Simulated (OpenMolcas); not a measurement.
Geometry relaxation of S₂F₂ (part 1 of 4)

- system: S₂F₂ (Difluorodisulfane), SMILES FSSF
- method: CASSCF/6-31G** (OpenMolcas 26.06)

The geometry comes from this level: PBE0-D4/def2-TZVP.

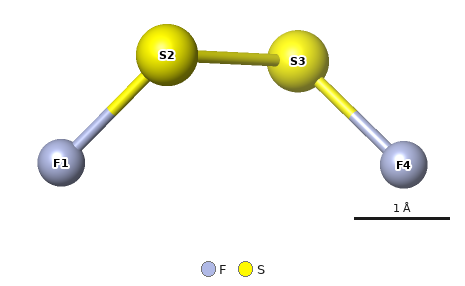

*The structure as given in the input (ball-and-stick view, seen at a tilt; atoms are numbered from 1 in the order of the input).*

Bond lengths as drawn: F–S 1.63 Å and S–S 1.89 Å.

Input
```
* F2S2 CASSCF
>>> EXPORT MOLCAS_PRINT=2
&GATEWAY
BasisSet
F.6-31G**....
F1 -1.783750 -0.199930 -0.621590 angstrom
F4 1.206410 -0.287820 1.438680 angstrom
End of Basis
BasisSet
S.6-31G**....
S2 -0.467670 0.764150 -0.632370 angstrom
S3 1.044990 -0.276390 -0.184720 angstrom
End of Basis
RICD
>>> COPY $CurrDir/step2.RasOrb $Project.RasOrb
>>> EXPORT MOLCAS_MAXITER=40
>>> Do While
&SEWARD
&RASSCF
FileOrb
$Project.RasOrb
Spin
1
Nactel
2 0 0
Inactive
24
Ras2
2
OrbListing
Nothing
OrbAppear
Compact
&SLAPAF
>>> EndDo
```

Run on 1 thread of Arm Neoverse V1, 24 GiB of memory available, shared host.

Run as:
```bash
export MOLCAS_MEM=1860
pymolcas step11.inp > step11.log
```

The program's output
```
--- Start Module: gateway ---

                                              &GATEWAY

                       available to each process: 1.9 GB of memory, 1 thread

++    Symmetry information:
      ---------------------

                    Character Table for C1

                             E
                    a        1  x, y, xy, Rz, z, xz, Ry, yz, Rx, I
--

++    Basis set information:
      ----------------------

      Basis set label: F.6-31G**.........

      Electronic valence basis set:
      ------------------
      Associated Effective Charge   9.000000 au
      Associated Actual Charge      9.000000 au
      Nuclear Model: Point charge

      Shell  nPrim  nBasis  Cartesian Spherical Contaminant
         s      10       3        X
         p       4       2        X
         d       1       1        X

      Basis set label: S.6-31G**.........

      Electronic valence basis set:
      ------------------
      Associated Effective Charge  16.000000 au
      Associated Actual Charge     16.000000 au
      Nuclear Model: Point charge

      Shell  nPrim  nBasis  Cartesian Spherical Contaminant
         s      16       4        X
         p      10       3        X
         d       1       1        X
--

++    Molecular structure info:
      -------------------------

                    ************************************************
                    **** Cartesian Coordinates / bohr, angstrom ****
                    ************************************************

     Center  Label                x              y              z                     x              y              z
        1      F1              -3.370799      -0.377813      -1.174635             -1.783750      -0.199930      -0.621590
        2      F4               2.279784      -0.543901       2.718711              1.206410      -0.287820       1.438680
        3      S2              -0.883768       1.444034      -1.195006             -0.467670       0.764150      -0.632370
        4      S3               1.974745      -0.522301      -0.349070              1.044990      -0.276390      -0.184720

                    ***************************************
                    *    InterNuclear Distances / bohr    *
                    ***************************************

               1 F1            2 F4            3 S2            4 S3
    1 F1       0.000000
    2 F4       6.864024        0.000000
    3 S2       3.082996        5.410835        0.000000
    4 S3       5.410848        3.082985        3.571160        0.000000

                    *******************************************
                    *    InterNuclear Distances / angstrom    *
                    *******************************************

               1 F1            2 F4            3 S2            4 S3
    1 F1       0.000000
    2 F4       3.632285        0.000000
    3 S2       1.631451        2.863291        0.000000
    4 S3       2.863297        1.631446        1.889776        0.000000
--

            Nuclear Potential Energy            230.12831906 au

--- Stop Module: gateway /rc=_RC_ALL_IS_WELL_ ---

>>> COPY step2.RasOrb step11.RasOrb

>>> EXPORT MOLCAS_MAXITER = 40

--- Start Module: seward ---

                                              &SEWARD

                       available to each process: 1.9 GB of memory, 1 thread

               SEWARD will generate:
                  Multipole Moment integrals up to order  2
                  Kinetic Energy integrals
                  Nuclear Attraction integrals (point charge)
                  One-Electron Hamiltonian integrals
                  Velocity integrals
                  Orbital angular momentum around (  0.1388   0.1173  -0.1965 )
                  Velocity quadrupole around (  0.1388   0.1173  -0.1965 )
                  RI decomposed two-electron repulsion integrals stored Cholesky style
                   - acCD auxiliary basis
                   - CD Threshold:   1.00E-04

                   Integrals are discarded if absolute value <: 1.00E-14
                   Integral cutoff threshold is set to       <: 1.00E-16

            Nuclear Potential Energy            230.12831906 au

      Basis set specifications :
      Symmetry species         a
      Basis functions           68

--- Stop Module: seward /rc=_RC_ALL_IS_WELL_ ---

--- Start Module: rasscf ---

                                              &RASSCF

                       available to each process: 1.9 GB of memory, 1 thread

      Header of the ONEINT file:
      --------------------------

      OrdInt status: non-squared

      Cartesian coordinates in angstrom:
      -----------------------------------------------------
      No.  Label        X            Y            Z
      -----------------------------------------------------
       1   F1        -1.78375000  -0.19993000  -0.62159000
       2   F4         1.20641000  -0.28782000   1.43868000
       3   S2        -0.46767000   0.76415000  -0.63237000
       4   S3         1.04499000  -0.27639000  -0.18472000
      -----------------------------------------------------
      Nuclear repulsion energy =  230.12831906

++    Wave function specifications:
      -----------------------------

      Number of closed shell electrons          48
      Number of electrons in active shells       2
      Max number of holes in RAS1 space          0
      Max nr of electrons in RAS3 space          0
      Number of inactive orbitals               24
      Number of active orbitals                  2
      Number of secondary orbitals              42
      Spin quantum number                      0.0
      State symmetry                             1
--

++    Orbital specifications:
      -----------------------

      Symmetry species                           1
                                                 a
      Frozen orbitals                            0
      Inactive orbitals                         24
      Active orbitals                            2
      RAS1 orbitals                              0
      RAS2 orbitals                              2
      RAS3 orbitals                              0
      Secondary orbitals                        42
      Deleted orbitals                           0
      Number of basis functions                 68
--

++    CI expansion specifications:
      ----------------------------

      Number of CSFs                             3
      Number of spin combinations                3
      Number of determinants                     4
      Number of root(s) required                 1
      Root chosen for geometry opt.              1
      CI root used                               1

      highest root included in the CI            1
      max. size of the explicit Hamiltonian      3
--

++    Optimization specifications:
      ----------------------------

      RASSCF algorithm: LK RI/DF
      Maximum number of macro iterations       200
      Maximum number of SX iterations          100
      Threshold for RASSCF energy            1.000E-08
      Threshold for max MO rotation          1.000E-01
      Threshold for max BLB element          1.000E-04
      Level shift parameter                  5.000E-01
      Make Quasi-Newton update
--

      The MO-coefficients are taken from the file:
      step11.RasOrb
      Title: RASSCF average (pseudo-natural) orbitals

      Total molecular charge    0.00

      ************************************************************************************************************************
      *                                            Wave function control section                                             *
      ************************************************************************************************************************

                                         RASSCF iterations: Energy and convergence statistics
                                         ----------------------------------------------------

          iter iter root      energy       change     param      element    value   shift minimum  type update hh:mm:ss
 Nr of preliminary CI iterations:   1
        1   1    6    1  -993.81898036    0.00E+00   9.23E-02   21  51 1 -1.93E-02*  0.00   0.00    SX    NO    0:00:00
        2   1    8    1  -993.82146908   -2.49E-03* -1.18E-01*  20  52 1 -8.20E-03*  0.00   0.00    SX    NO    0:00:00
        3   1    8    1  -993.82359280   -2.12E-03*  1.04E-01*  21  51 1 -7.25E-03*  0.00   0.00    SX    NO    0:00:00
        4   1   10    1  -993.82533162   -1.74E-03* -7.72E-02   20  52 1 -3.80E-03*  0.00   0.00    SX    NO    0:00:00
        5   1    9    1  -993.82640763   -1.08E-03*  1.15E-01*  21  51 1 -3.23E-03*  0.00   2.16    QN   YES    0:00:00
        6   1    9    1  -993.82734211   -9.34E-04* -4.11E-02   25  39 1 -1.05E-03*  0.00   1.29    QN   YES    0:00:00
        7   1    9    1  -993.82750372   -1.62E-04*  3.75E-02   25  39 1 -1.02E-03*  0.00   1.58    QN   YES    0:00:00
        8   1    9    1  -993.82762907   -1.25E-04*  7.21E-02   25  27 1 -7.61E-04*  0.00   2.27    QN   YES    0:00:00
        9   1   10    1  -993.82784967   -2.21E-04*  9.26E-02   15  28 1 -1.05E-03*  0.00   1.65    QN   YES    0:00:00
       10   1   10    1  -993.82806002   -2.10E-04* -3.07E-02   25  40 1 -2.22E-03*  0.00   1.02    QN   YES    0:00:00
       11   1   10    1  -993.82828334   -2.23E-04*  7.05E-02   25  40 1 -2.49E-03*  0.00   2.50    QN   YES    0:00:00
       12   1   10    1  -993.82866317   -3.80E-04* -2.45E-02   25  40 1 -1.51E-03*  0.00   1.28    QN   YES    0:00:00
       13   1    9    1  -993.82873060   -6.74E-05*  1.56E-02   25  27 1  5.88E-04*  0.00   1.38    QN   YES    0:00:00
       14   1    9    1  -993.82875579   -2.52E-05* -1.28E-02   25  40 1  3.77E-04*  0.00   1.00    QN   YES    0:00:00
       15   1    9    1  -993.82877041   -1.46E-05*  1.05E-02   25  39 1 -4.21E-04*  0.00   1.34    QN   YES    0:00:00
       16   1    9    1  -993.82877982   -9.41E-06*  8.14E-03   25  29 1  2.50E-04*  0.00   1.80    LS   YES    0:00:00
       17   1    9    1  -993.82878215   -2.33E-06* -3.99E-03   15  28 1 -2.74E-04*  0.00   1.03    QN   YES    0:00:00
       18   1    8    1  -993.82878451   -2.37E-06*  3.13E-03   25  28 1 -1.97E-04*  0.00   1.48    QN   YES    0:00:00
       19   1    8    1  -993.82878529   -7.81E-07*  1.33E-03   15  26 1 -6.34E-05   0.00   1.15    QN   YES    0:00:00
       20   1    7    1  -993.82878552   -2.28E-07* -2.59E-03   18  49 1  2.78E-05   0.00   1.90    QN   YES    0:00:00
       21   1    7    1  -993.82878584   -3.23E-07*  2.81E-03   25  28 1  6.61E-05   0.00   1.45    QN   YES    0:00:00
       22   1    8    1  -993.82878612   -2.72E-07*  4.47E-03   15  26 1  9.32E-05   0.00   2.09    QN   YES    0:00:00
       23   1    8    1  -993.82878643   -3.17E-07*  1.91E-03   15  26 1  8.32E-05   0.00   1.45    QN   YES    0:00:00
       24   1    7    1  -993.82878655   -1.15E-07*  5.10E-04   15  26 1  4.02E-05   0.00   1.41    QN   YES    0:00:00
       25   1    6    1  -993.82878658   -2.85E-08* -1.58E-04   25  28 1 -1.10E-05   0.00   1.23    QN   YES    0:00:00
       26   1    6    1  -993.82878658   -5.39E-09   9.40E-05   25  28 1 -6.18E-06   0.00   1.24    QN   YES    0:00:00
      Convergence after 26 iterations
       27   1    6    1  -993.82878658   -1.67E-09   9.40E-05   24  27 1  2.63E-06   0.00   1.24    QN   YES    0:00:00

      ************************************************************************************************************************
                                                      Wave function printout:
                       occupation of active orbitals, and spin coupling of open shells (u,d: Spin up or down)
      ************************************************************************************************************************

      Note: transformation to natural orbitals
      has been made, which may change the order of the CSFs.

      printout of CI-coefficients larger than  0.05 for root  1
      energy=    -993.828787
      conf/sym  11     Coeff  Weight
             1  20   0.99618 0.99238
             3  02  -0.08728 0.00762

      Natural orbitals and occupation numbers for root  1
      sym 1:   1.984763   0.015237

      ************************************************************************************************************************
      *                                                    Final results                                                     *
      ************************************************************************************************************************

++    Final optimization conditions:
      ------------------------------

      Average CI energy                            -993.82878658
      RASSCF energy for state  1                   -993.82878658
      Super-CI energy                                -0.00000000
      RASSCF energy change                           -0.00000000
      Max change in MO coefficients              -2.789E-04
      Max non-diagonal density matrix element     9.403E-05
      Maximum BLB matrix element                  2.629E-06
      (orbital pair  24,  27 in symmetry   1)
      Norm of electronic gradient            1.517E-05
--

      Final state energy(ies):
      ------------------------

::    RASSCF root number  1 Total energy:   -993.82878658
      Von Neumann Entropy (Root   1) =  0.06455

      Mulliken population analysis for root number:  1
      -----------------------------------------------

++    Molecular charges:
      ------------------

      Mulliken charges per centre
      ---------------------------

                F1      F4      S2      S3
      Total    9.4437  9.4423 15.5486 15.5654

      N-E     -0.4437 -0.4423  0.4514  0.4346

      Total electronic charge=   50.000000

      Total            charge=   -0.000000
--

      Expectation values of various properties for root number:  1
      -----------------------------------------------------------

++    Molecular properties:
      ---------------------

      Charge (e):
                      =   -0.0000
      Dipole Moment (debye):
      Origin of the operator (angstrom)=    0.0735    0.0621   -0.1040
                   X=  8.9853E-01               Y=  7.9495E-01               Z= -1.2831E+00           Total=  1.7566E+00
      Quadrupole Moment (debye*angstrom):
      Origin of the operator (angstrom)=    0.0735    0.0621   -0.1040
                  XX= -3.6984E+01              XY= -9.9178E-01              XZ= -1.8721E+00              YY= -3.4354E+01
                  YZ= -1.5183E-01              ZZ= -3.6603E+01
      In traceless form (debye*angstrom)
                  XX= -1.5060E+00              XY= -1.4877E+00              XZ= -2.8082E+00              YY=  2.4403E+00
                  YZ= -2.2774E-01              ZZ= -9.3427E-01
--

      Average orbitals are written to the RASORB file
      Natural orbitals for root   1 are written to the RASORB.1 file
      Spin density orbitals for root   1 are written to the SPDORB.1 file

--- Stop Module: rasscf /rc=_RC_ALL_IS_WELL_ ---
--- Module rasscf spent 2 seconds ---

--- Start Module: slapaf ---

                                              &SLAPAF

                       available to each process: 1.9 GB of memory, 1 thread

--- Stop Module: slapaf /rc=_RC_INVOKED_OTHER_MODULE_ ---

--- Start Module: alaska ---

                                              &ALASKA

                       available to each process: 1.9 GB of memory, 1 thread

                     Threshold for contributions to the gradient: 1.000E-07

                    ********************************************
                    * Symmetry Adapted Cartesian Displacements *
                    ********************************************

           Irreducible representation : a
           Basis function(s) of irrep: x, y, xy, Rz, z, xz, Ry, yz, Rx, I

 Basis Label        Type   Center Phase
   1   F1           x         1     1
   2   F1           y         1     1
   3   F1           z         1     1
   4   F4           x         2     1
   5   F4           y         2     1
   6   F4           z         2     1
   7   S2           x         3     1
   8   S2           y         3     1
   9   S2           z         3     1
  10   S3           x         4     1
  11   S3           y         4     1
  12   S3           z         4     1
```

Time and hardware: the OpenMolcas run behind this (4 atoms in its input) needed 24 s (wall time) on one thread of Arm Neoverse V1. The machine was shared with other jobs, which can slow a run.
